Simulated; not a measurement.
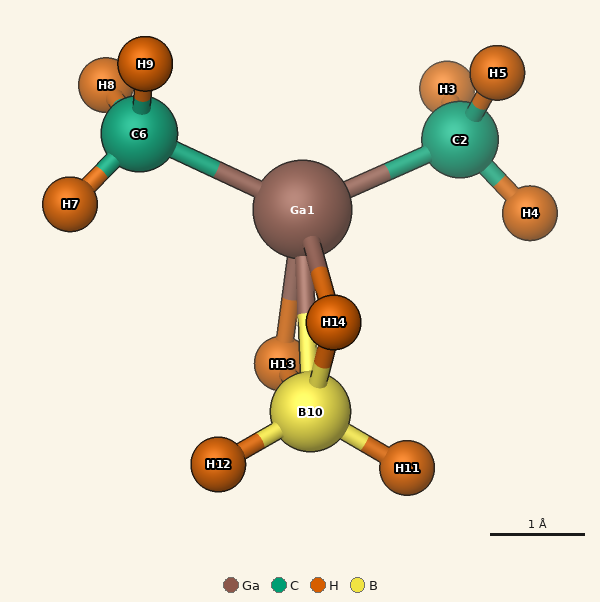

Figure 1. The input geometry of run A (ball-and-stick view, seen at a tilt; atoms are numbered from 1 in the order of the input). Sticks mark near contacts.

# What a change does: single-point calculation on C2H10BGa

System: C2H10BGa (GaMe2(k2-BH4)), multiplicity 3.
Method of run A: UKS r2SCAN-D4/def2-TZVP.

The geometry comes from this level: r2SCAN-D4/def2-SVP. Text and figures count atoms from 1; the logs count them from 0 in places.

**Input file, run A**
```yaml
crystal:
  periodic: [false, false, false]
  atoms:
    - {symbol: Ga, position_ang: [0.157159, -0.146054, 0.110831]}
    - {symbol: C, position_ang: [-0.344744, -0.614488, 1.940343]}
    - {symbol: H, position_ang: [-0.302070, -1.704141, 2.095465]}
    - {symbol: H, position_ang: [-1.360947, -0.263756, 2.173505]}
    - {symbol: H, position_ang: [0.353364, -0.154018, 2.658428]}
    - {symbol: C, position_ang: [1.725456, -0.598134, -0.963618]}
    - {symbol: H, position_ang: [1.626858, -0.212074, -1.988908]}
    - {symbol: H, position_ang: [1.868784, -1.689386, -1.009727]}
    - {symbol: H, position_ang: [2.635973, -0.167275, -0.516384]}
    - {symbol: B, position_ang: [-1.312804, 1.145376, -0.928717]}
    - {symbol: H, position_ang: [-2.320986, 1.487169, -0.354080]}
    - {symbol: H, position_ang: [-1.099224, 1.503362, -2.064367]}
    - {symbol: H, position_ang: [-1.306629, -0.143414, -0.936819]}
    - {symbol: H, position_ang: [-0.320169, 1.556832, -0.215952]}
basis:
  gaussian: {orbitals: def2-TZVP, initial_orbitals: start.molden}
magnetization: {spin_polarized: true, initial_magnetization: 2}
hamiltonian: {xc: r2scan, dispersion: d4}
scf: {omitted_lower_state_checks: [starts]}
output: {orbitals: {seedname: orbitals}}
```

Command:
```bash
dft run in.yaml --threads 2 --pin off --events-out ev --progress --plain --max-ram 32768MiB --backend cpu
```

Hardware: 2 CPU threads, shared host.

**Output (run A)**
```
Functional definition: r2SCAN
  parameter k0 = 0.174
  parameter k1 = 0.065
  parameter a1 = 4.9479
  exchange = r2scan_x(k0 = k0, k1 = k1, a1 = a1)
  correlation = r2scan_c
these checks for a lower state are left out or cut short: starts
1337 factors; their error is unknown
mean field evaluation 1: about -55284.8374 eV, gradient 4.7e0 eV
mean field evaluation 2: about -55284.9022 eV, gradient 1.6e-1 eV
mean field evaluation 4: about -55284.8713 eV, gradient 8.4e-3 eV
mean field evaluation 8: about -55284.8713 eV, gradient 2.6e-5 eV
mean field -55284.87125498 eV, -2031.6815451888 hartree, gradient 2.6e-5 eV, S^2 2.008104; 0 other end points of the search recorded, 0 dependent functions left out
reference -55284.87127419 eV, -2031.6815458947 hartree; 30, 28 occupied and 171, 173 virtual orbitals, 1337 factors
Total energy: -55284.93562272 eV, -2031.6839106598 hartree
Checks for a lower state left out: starts
```

For run B the input was changed thus:
```diff
-hamiltonian: {xc: r2scan, dispersion: d4}
+hamiltonian: {xc: pbe, dispersion: d4}
```

How does run B compare with run A?

The total energies belong to different models, so their difference says nothing on which is more stable or more accurate. The HOMO goes from −1.83 to −1.66 eV.

**Output (run B)**
```
Functional definition: PBE
  parameter kappa = 0.804
  parameter beta = 0.06672455060314922
  exchange = pbe_x(kappa = kappa, mu = beta*pi^2/3)
  correlation = pbe_c(beta = beta)
these checks for a lower state are left out or cut short: starts
1337 factors; their error is unknown
mean field evaluation 1: about -55274.4193 eV, gradient 7.2e0 eV
mean field evaluation 2: about -55274.5726 eV, gradient 3.7e-1 eV
mean field evaluation 4: about -55274.5454 eV, gradient 1.9e-2 eV
mean field -55274.54540963 eV, -2031.3020773715 hartree, gradient 4.0e-5 eV, S^2 2.003166; 0 other end points of the search recorded, 0 dependent functions left out
reference -55274.54546265 eV, -2031.3020793199 hartree; 30, 28 occupied and 171, 173 virtual orbitals, 1337 factors
Total energy: -55274.79818865 eV, -2031.3113668288 hartree
Checks for a lower state left out: starts
```

**The two runs side by side**

```csv
quantity,run A,run B
outcome,converged,converged
total energy (hartree),−2031.683911,−2031.311367
HOMO (eV),−1.83,−1.66
LUMO (eV),−7.15,−7.14
⟨S²⟩,2.008,2.003
basis functions,201,201
wall time (shared host),13 s,6 s
```

Hardware for the timed runs behind this: 2 threads of AMD EPYC 7R13. The machines were shared, and the program was a development build.
